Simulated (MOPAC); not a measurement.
**Frequency calculation, with input and output: S₂F₂**

System: S₂F₂ (Thio-thionyl fluoride), SMILES FS(F)=S.
Method: PM7-HH, closed shell, dispersion built in (MOPAC 23.2.5).

The geometry was optimised with PM7-HH.

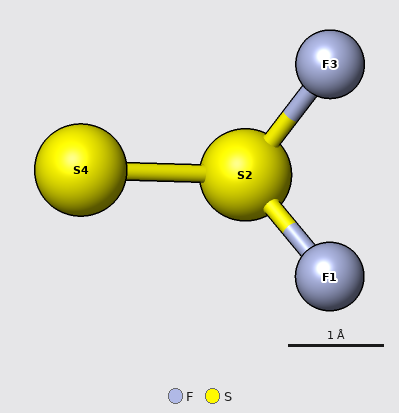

Fig. 1: The structure as given in the input (ball-and-stick view, seen at a tilt; atoms are numbered from 1 in the order of the input).

### Input (f2s2.mop)
```
pm7-hh charge=0 singlet force thermo aux(precision=6) t=10m threads=1
Thio-thionyl fluoride, PM7-HH

F 0.727145 1 0.283644 1 1.206528 1
S -0.451010 1 -0.078089 1 0.213040 1
F 0.333097 1 -1.373955 1 -0.247200 1
S -0.590496 1 1.163138 1 -1.164253 1
```

Hardware: 1 thread of Arm Neoverse N1, 98 GiB of memory available, shared host.

Command:
```bash
mopac f2s2.mop
```

### Output
```
MOPAC v23.2.5
PM7-HH CALCULATION RESULTS

 *  PM7        - The PM7 Hamiltonian to be used
 *  SINGLET    - SPIN STATE DEFINED AS A SINGLET
 *
 *
 *
 *                 CHARGE ON SYSTEM = 0
 *
 *
 *
 *  FORCE      - FORCE CALCULATION SPECIFIED
 *  THREADS=1  - MULTI-THREADING NOT USED
 *  AUX        - OUTPUT AUXILIARY INFORMATION
 *  THERMO     - THERMODYNAMIC QUANTITIES TO BE CALCULATED
pm7-hh charge=0 singlet force thermo aux(precision=6) t=10m threads=1
 Thio-thionyl fluoride, PM7-HH

   ATOM   CHEMICAL          X               Y               Z
  NUMBER   SYMBOL      (ANGSTROMS)     (ANGSTROMS)     (ANGSTROMS)

     1       F          0.72714500  *   0.28364400  *   1.20652800  *
     2       S         -0.45101000  *  -0.07808900  *   0.21304000  *
     3       F          0.33309700  *  -1.37395500  *  -0.24720000  *
     4       S         -0.59049600  *   1.16313800  *  -1.16425300  *

          CARTESIAN COORDINATES

    NO.       ATOM           X           Y           Z

     1         F          0.7271      0.2836      1.2065
     2         S         -0.4510     -0.0781      0.2130
     3         F          0.3331     -1.3740     -0.2472
     4         S         -0.5905      1.1631     -1.1643

           Empirical Formula: F2 S2  =     4 atoms

      MOLECULAR POINT GROUP   :   Cs

 SINGLET STATE CALCULATION

      RHF CALCULATION, NO. OF DOUBLY OCCUPIED LEVELS = 13

          HEAT OF FORMATION =     -68.882122 KCALS/MOLE

          CARTESIAN COORDINATE DERIVATIVES

   NUMBER  ATOM         X            Y            Z

     1       F      0.004312     0.005161    -0.004661
     2       S      0.005988    -0.004160     0.008771
     3       F     -0.007297     0.000932     0.000286
     4       S     -0.003004    -0.001933    -0.004397

 DIPOLE           X         Y         Z       TOTAL
 POINT-CHG.     1.111    -1.111     3.897     4.202
 HYBRID        -0.371     0.371    -2.129     2.193
 SUM            0.740    -0.740     1.768     2.055

          GRADIENT NORM =   0.01683

          MOLECULAR WEIGHT =  102.12

          ROTATIONAL CONSTANTS IN CM(-1)

          A =    0.29294457   B =    0.12794022   C =    0.09944523

           PRINCIPAL MOMENTS OF INERTIA IN UNITS OF 10**(-40)*GRAM-CM**2

          A =       95.5565   B =      218.7956   C =      281.4891

          ORIENTATION OF MOLECULE IN FORCE CALCULATION

    NO.       ATOM         X         Y         Z

     1          F      -1.5037   -0.0793    0.4983
     2          S       0.0793   -0.0793    0.4983
     3          F       0.0807    1.5037    0.4983
     4          S       0.7639   -0.7647   -1.0888

    FIRST DERIVATIVES WILL BE USED IN THE CALCULATION OF SECOND DERIVATIVES

          ESTIMATED TIME TO COMPLETE CALCULATION =        0.19 SECONDS

    FOR POINT-GROUP Cs   THERE ARE   2 UNIQUE SYMMETRY FUNCTIONS.

 STEP:   1 TIME =     0.01 SECS, INTEGRAL =      0.01 TIME LEFT:    599.98
 STEP:   2 TIME =     0.01 SECS, INTEGRAL =      0.02 TIME LEFT:    599.98
 STEP:   3 TIME =     0.01 SECS, INTEGRAL =      0.02 TIME LEFT:    599.97
 STEP:   4 TIME =     0.01 SECS, INTEGRAL =      0.03 TIME LEFT:    599.96
 STEP:   5 TIME =     0.02 SECS, INTEGRAL =      0.05 TIME LEFT:    599.95
 STEP:   6 TIME =     0.01 SECS, INTEGRAL =      0.05 TIME LEFT:    599.94
 STEP:   7                       INTEGRAL =      0.05 TIME LEFT:    599.94
 STEP:   8                       INTEGRAL =      0.05 TIME LEFT:    599.94
 STEP:   9                       INTEGRAL =      0.05 TIME LEFT:    599.94
 STEP:  10 TIME =     0.01 SECS, INTEGRAL =      0.06 TIME LEFT:    599.93
 STEP:  11 TIME =     0.01 SECS, INTEGRAL =      0.07 TIME LEFT:    599.92
 STEP:  12 TIME =     0.01 SECS, INTEGRAL =      0.08 TIME LEFT:    599.91

(To convert to Hartree/Bohr^2, multiply by (10^(-21) x N x a0^2)/(4.184 x 627.51) =  0.0642)

           FORCE MATRIX IN MILLIDYNES/ANGSTROM

                  F  1       S  2       F  3       S  4
 ------------------------------------------------------
     F    1   3.609848
     S    2   3.164677   6.723425
     F    3   0.614192   3.164329   3.609848
     S    4   0.465426   3.482524   0.465151   4.086877

          HEAT OF FORMATION =     -68.882122 KCALS/MOLE

          ZERO POINT ENERGY       4.015 KCAL/MOL

           NORMAL COORDINATE ANALYSIS (Total motion = 1 Angstrom)

   Root No.       1         2         3         4         5         6

                 1 A"      1 A'      2 A'      3 A'      2 A"      4 A'

                 206.8     266.3     327.5     609.2     649.9     748.7

           1   -0.1139   -0.0239    0.1359    0.1769    0.3541   -0.3021
           2    0.1076   -0.2807    0.2159   -0.0008   -0.0070   -0.0025
           3    0.2492   -0.1721   -0.1572   -0.0045   -0.0162   -0.0021
           4   -0.1436   -0.0271    0.1366    0.0260   -0.1963    0.2109
           5   -0.1435    0.0271   -0.1367   -0.0260   -0.1961   -0.2111
           6    0.0000    0.1497    0.1949   -0.2927    0.0000   -0.0725
           7    0.1075    0.2807   -0.2160    0.0007   -0.0067    0.0028
           8   -0.1140    0.0236   -0.1356   -0.1769    0.3541    0.3021
           9   -0.2492   -0.1722   -0.1572   -0.0045    0.0162   -0.0021
          10    0.1474   -0.1251   -0.0891   -0.1312   -0.0096   -0.0335
          11    0.1473    0.1252    0.0892    0.1313   -0.0096    0.0336
          12   -0.0000    0.0543   -0.0086    0.2980   -0.0000    0.0749

           MASS-WEIGHTED COORDINATE ANALYSIS (NORMAL COORDINATES)

   Root No.       1         2         3         4         5         6

                 1 A"      1 A'      2 A'      3 A'      2 A"      4 A'

                 206.8     266.3     327.5     609.2     649.9     748.7

           1   -0.2026   -0.0425    0.2352    0.2737    0.5732   -0.5071
           2    0.1914   -0.4992    0.3738   -0.0013   -0.0114   -0.0042
           3    0.4432   -0.3061   -0.2721   -0.0069   -0.0263   -0.0035
           4   -0.3318   -0.0626    0.3072    0.0522   -0.4128    0.4599
           5   -0.3315    0.0627   -0.3075   -0.0523   -0.4123   -0.4603
           6    0.0000    0.3459    0.4383   -0.5885    0.0000   -0.1580
           7    0.1912    0.4993   -0.3740    0.0011   -0.0108    0.0047
           8   -0.2028    0.0420   -0.2349   -0.2737    0.5732    0.5071
           9   -0.4432   -0.3062   -0.2721   -0.0069    0.0263   -0.0035
          10    0.3406   -0.2890   -0.2004   -0.2638   -0.0202   -0.0731
          11    0.3403    0.2893    0.2006    0.2640   -0.0202    0.0732
          12   -0.0000    0.1255   -0.0194    0.5991   -0.0000    0.1634

          DESCRIPTION OF VIBRATIONS

 VIBRATION          1    1A"         ATOM PAIR     ENERGY CONTRIBUTION    RADIAL
 FREQUENCY           206.80         S 2 -- S 4         +37.9% ( 93.4%)      0.0%
 TRANSITION DIPOLE   1.2770         F 1 -- S 2         +31.0% ( 84.6%)      3.4%
 TRAVEL (Ang.)       0.2306         S 2 -- F 3         +31.0% ( 84.6%)      3.4%
 REDUCED MASS        6.1291
 EFFECTIVE MASS     25.6270
 FORCE CONSTANT      0.1544

 VIBRATION          2    1A'         ATOM PAIR     ENERGY CONTRIBUTION    RADIAL
 FREQUENCY           266.32         S 2 -- F 3         +42.6% ( 75.1%)      0.1%
 TRANSITION DIPOLE   1.6285         F 1 -- S 2         +42.6% ( 75.1%)      0.1%
 TRAVEL (Ang.)       0.2035         S 2 -- S 4         +14.7% ( 44.2%)      0.3%
 REDUCED MASS        6.1110
 EFFECTIVE MASS     22.8601
 FORCE CONSTANT      0.2554

 VIBRATION          3    2A'         ATOM PAIR     ENERGY CONTRIBUTION    RADIAL
 FREQUENCY           327.50         S 2 -- F 3         +33.8% ( 79.7%)      0.5%
 TRANSITION DIPOLE   2.3118         F 1 -- S 2         +33.8% ( 79.7%)      0.5%
 TRAVEL (Ang.)       0.1644         S 2 -- S 4         +32.3% ( 78.0%)      0.0%
 REDUCED MASS        7.6158
 EFFECTIVE MASS     25.2799
 FORCE CONSTANT      0.4813

 VIBRATION          4    3A'         ATOM PAIR     ENERGY CONTRIBUTION    RADIAL
 FREQUENCY           609.25         S 2 -- S 4         +65.0% ( 91.9%)     96.5%
 TRANSITION DIPOLE   3.7742         S 2 -- F 3         +17.5% ( 47.7%)     12.6%
 TRAVEL (Ang.)       0.0955         F 1 -- S 2         +17.5% ( 47.7%)     12.6%
 REDUCED MASS       12.1401
 EFFECTIVE MASS     30.0913
 FORCE CONSTANT      2.6550

 VIBRATION          5    2A"         ATOM PAIR     ENERGY CONTRIBUTION    RADIAL
 FREQUENCY           649.91         F 1 -- S 2         +45.3% ( 76.8%)     85.8%
 TRANSITION DIPOLE   3.3949         S 2 -- F 3         +45.3% ( 76.8%)     85.7%
 TRAVEL (Ang.)       0.1151         S 2 -- S 4          +9.5% ( 35.1%)      0.0%
 REDUCED MASS        7.8374
 EFFECTIVE MASS     23.0861
 FORCE CONSTANT      1.9504

 VIBRATION          6    4A'         ATOM PAIR     ENERGY CONTRIBUTION    RADIAL
 FREQUENCY           748.66         S 2 -- F 3         +39.6% ( 75.2%)     80.1%
 TRANSITION DIPOLE   5.5667         F 1 -- S 2         +39.6% ( 75.2%)     80.1%
 TRAVEL (Ang.)       0.1000         S 2 -- S 4         +20.9% ( 54.6%)     66.2%
 REDUCED MASS        9.0010
 EFFECTIVE MASS     25.0256
 FORCE CONSTANT      2.9724

      SYMMETRY NUMBER FOR POINT-GROUP Cs  =  1

          SYSTEM IS A GROUND STATE

 Thio-thionyl fluoride, PM7-HH

          MOLECULE IS NOT LINEAR

          THERE ARE  6 GENUINE VIBRATIONS IN THIS SYSTEM
          THIS THERMODYNAMICS CALCULATION IS LIMITED TO
          MOLECULES WHICH HAVE NO INTERNAL ROTATIONS

                    CALCULATED THERMODYNAMIC PROPERTIES
                                          *
   TEMP. (K)   PARTITION FUNCTION   H.O.F.    ENTHALPY  HEAT CAPACITY ENTROPY
                                   KCAL/MOL   CAL/MOLE    CAL/K/MOL  CAL/K/MOL

 298.00  VIB.     0.3125D+01                  1118.9306     7.8622     6.0189
         ROT.     0.8654D+05                   888.2803     2.9808    25.5721
         INT.     0.2704D+06                  2007.2110    10.8431    31.5909
         TRA.     0.9976D+27                  1480.4672     4.9680    39.7782
         TOT.                      -68.882    3487.6781    15.8111    71.3691

 200.00  VIB.     0.1718D+01                   451.4123     5.5786     3.3330
         ROT.     0.4758D+05                   596.1613     2.9808    24.3834
         INT.     0.8177D+05                  1047.5736     8.5594    27.7164
         TRA.     0.5485D+27                   993.6021     4.9680    37.7971
         TOT.                      -70.329    2041.1757    13.5274    65.5134

 210.00  VIB.     0.1820D+01                   508.6292     5.8628     3.6121
         ROT.     0.5119D+05                   625.9693     2.9808    24.5288
         INT.     0.9317D+05                  1134.5986     8.8436    28.1409
         TRA.     0.5902D+27                  1043.2822     4.9680    38.0395
         TOT.                      -70.192    2177.8808    13.8116    66.1804

 220.00  VIB.     0.1930D+01                   568.6282     6.1350     3.8911
         ROT.     0.5489D+05                   655.7774     2.9808    24.6675
         INT.     0.1059D+06                  1224.4056     9.1158    28.5586
         TRA.     0.6328D+27                  1092.9623     4.9680    38.2706
         TOT.                      -70.052    2317.3680    14.0838    66.8292

 230.00  VIB.     0.2048D+01                   631.2898     6.3953     4.1696
         ROT.     0.5868D+05                   685.5855     2.9808    24.8000
         INT.     0.1202D+06                  1316.8753     9.3761    28.9696
         TRA.     0.6765D+27                  1142.6424     4.9680    38.4914
         TOT.                      -69.910    2459.5177    14.3441    67.4610

 240.00  VIB.     0.2176D+01                   696.4948     6.6437     4.4471
         ROT.     0.6255D+05                   715.3935     2.9808    24.9269
         INT.     0.1361D+06                  1411.8883     9.6245    29.3740
         TRA.     0.7210D+27                  1192.3226     4.9680    38.7029
         TOT.                      -69.766    2604.2109    14.5925    68.0768

 250.00  VIB.     0.2313D+01                   764.1249     6.8804     4.7231
         ROT.     0.6650D+05                   745.2016     2.9808    25.0486
         INT.     0.1538D+06                  1509.3265     9.8612    29.7717
         TRA.     0.7666D+27                  1242.0027     4.9680    38.9057
         TOT.                      -69.618    2751.3291    14.8292    68.6774

 260.00  VIB.     0.2461D+01                   834.0639     7.1055     4.9974
         ROT.     0.7053D+05                   775.0097     2.9808    25.1655
         INT.     0.1736D+06                  1609.0735    10.0863    30.1629
         TRA.     0.8130D+27                  1291.6828     4.9680    39.1005
         TOT.                      -69.469    2900.7563    15.0544    69.2634

 270.00  VIB.     0.2619D+01                   906.1983     7.3195     5.2696
         ROT.     0.7463D+05                   804.8177     2.9808    25.2780
         INT.     0.1955D+06                  1711.0160    10.3003    30.5476
         TRA.     0.8604D+27                  1341.3629     4.9680    39.2880
         TOT.                      -69.317    3052.3789    15.2683    69.8356

 280.00  VIB.     0.2789D+01                   980.4178     7.5226     5.5395
         ROT.     0.7882D+05                   834.6258     2.9808    25.3864
         INT.     0.2198D+06                  1815.0436    10.5034    30.9259
         TRA.     0.9086D+27                  1391.0430     4.9680    39.4687
         TOT.                      -69.164    3206.0866    15.4715    70.3946

 290.00  VIB.     0.2970D+01                  1056.6162     7.7153     5.8069
         ROT.     0.8308D+05                   864.4339     2.9808    25.4910
         INT.     0.2468D+06                  1921.0500    10.6961    31.2979
         TRA.     0.9577D+27                  1440.7231     4.9680    39.6430
         TOT.                      -69.008    3361.7731    15.6641    70.9409

 300.00  VIB.     0.3165D+01                  1134.6910     7.8980     6.0716
         ROT.     0.8741D+05                   894.2419     2.9808    25.5920
         INT.     0.2766D+06                  2028.9329    10.8788    31.6636
         TRA.     0.1008D+28                  1490.4032     4.9680    39.8114
         TOT.                      -68.850    3519.3361    15.8468    71.4750

 310.00  VIB.     0.3372D+01                  1214.5442     8.0711     6.3334
         ROT.     0.9182D+05                   924.0500     2.9808    25.6898
         INT.     0.3096D+06                  2138.5942    11.0519    32.0231
         TRA.     0.1058D+28                  1540.0833     4.9680    39.9743
         TOT.                      -68.691    3678.6775    16.0199    71.9975

 320.00  VIB.     0.3594D+01                  1296.0826     8.2351     6.5922
         ROT.     0.9630D+05                   953.8580     2.9808    25.7844
         INT.     0.3461D+06                  2249.9406    11.2159    32.3766
         TRA.     0.1110D+28                  1589.7634     4.9680    40.1321
         TOT.                      -68.530    3839.7040    16.1839    72.5087

 330.00  VIB.     0.3830D+01                  1379.2170     8.3904     6.8481
         ROT.     0.1008D+06                   983.6661     2.9808    25.8761
         INT.     0.3863D+06                  2362.8831    11.3712    32.7242
         TRA.     0.1163D+28                  1639.4435     4.9680    40.2849
         TOT.                      -68.367    4002.3266    16.3392    73.0091

 340.00  VIB.     0.4082D+01                  1463.8631     8.5375     7.1007
         ROT.     0.1055D+06                  1013.4742     2.9808    25.9651
         INT.     0.4305D+06                  2477.3373    11.5183    33.0658
         TRA.     0.1216D+28                  1689.1236     4.9680    40.4333
         TOT.                      -68.203    4166.4609    16.4863    73.4991

 350.00  VIB.     0.4351D+01                  1549.9410     8.6768     7.3502
         ROT.     0.1102D+06                  1043.2822     2.9808    26.0515
         INT.     0.4792D+06                  2593.2232    11.6576    33.4018
         TRA.     0.1270D+28                  1738.8037     4.9680    40.5773
         TOT.                      -68.038    4332.0269    16.6256    73.9790

 360.00  VIB.     0.4636D+01                  1637.3748     8.8088     7.5965
         ROT.     0.1149D+06                  1073.0903     2.9808    26.1355
         INT.     0.5328D+06                  2710.4651    11.7896    33.7320
         TRA.     0.1325D+28                  1788.4838     4.9680    40.7172
         TOT.                      -67.871    4498.9489    16.7576    74.4493

 370.00  VIB.     0.4941D+01                  1726.0932     8.9338     7.8396
         ROT.     0.1197D+06                  1102.8984     2.9808    26.2172
         INT.     0.5915D+06                  2828.9916    11.9146    34.0568
         TRA.     0.1380D+28                  1838.1639     4.9680    40.8533
         TOT.                      -67.703    4667.1555    16.8826    74.9101

 380.00  VIB.     0.5264D+01                  1816.0288     9.0523     8.0795
         ROT.     0.1246D+06                  1132.7064     2.9808    26.2966
         INT.     0.6559D+06                  2948.7352    12.0331    34.3761
         TRA.     0.1437D+28                  1887.8440     4.9680    40.9858
         TOT.                      -67.533    4836.5792    17.0011    75.3619

 390.00  VIB.     0.5607D+01                  1907.1179     9.1646     8.3161
         ROT.     0.1296D+06                  1162.5145     2.9808    26.3741
         INT.     0.7265D+06                  3069.6324    12.1454    34.6901
         TRA.     0.1494D+28                  1937.5242     4.9680    41.1149
         TOT.                      -67.363    5007.1565    17.1134    75.8050

 400.00  VIB.     0.5972D+01                  1999.3006     9.2710     8.5494
         ROT.     0.1346D+06                  1192.3226     2.9808    26.4495
         INT.     0.8037D+06                  3191.6232    12.2519    34.9990
         TRA.     0.1551D+28                  1987.2043     4.9680    41.2407
         TOT.                      -67.191    5178.8274    17.2199    76.2396

   *: NOTE: HEATS OF FORMATION ARE RELATIVE TO THE
            ELEMENTS IN THEIR STANDARD STATE AT 298K
              (=  Standard Enthalpy of Formation).

            Hvib:  Zero-point energy is not included.
                   frequencies of less than zero cm-1 are not included.
            Hrot = (3/2)RT
            Htra = (3/2)RT + pV = (5/2)RT

            Heat capacity is Cp, not Cv

           FORCE CONSTANT IN CARTESIAN COORDINATES (Millidynes/A)

    ATOM   CHEMICAL       X               Y               Z
   NUMBER   SYMBOL  FORCE CONSTANT  FORCE CONSTANT  FORCE CONSTANT

      1       F        3.564150        0.382703        0.260662
      2       S        3.905257        3.907417        3.241649
      3       F        0.382878        3.563990        0.260647
      4       S        0.834772        0.836233        2.821810

 *                    *
 * JOB ENDED NORMALLY *
 *                    *

 TOTAL JOB TIME:             0.09 SECONDS

 == MOPAC DONE ==
```

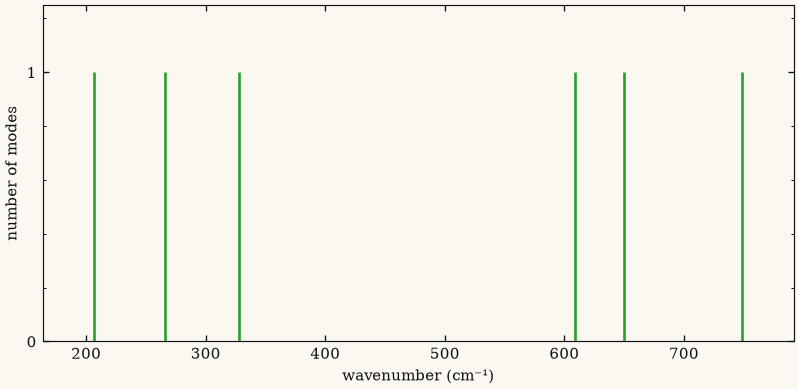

Fig. 2: Harmonic vibrational wavenumbers from the force constants; neighbouring modes closer than 3 cm⁻¹ are counted in one stick. 6 modes from 207 to 749 cm⁻¹, none imaginary.

### Key numbers

```tsv
quantity	value
outcome	converged
heat of formation	−68.88 kcal/mol
basis functions	26
zero-point energy	0.006398 hartree
wavenumbers, lowest and highest	207 and 749 cm⁻¹
peak memory	0.087 GiB
```

### Notes

MOPAC's energies along a path are heats of formation.
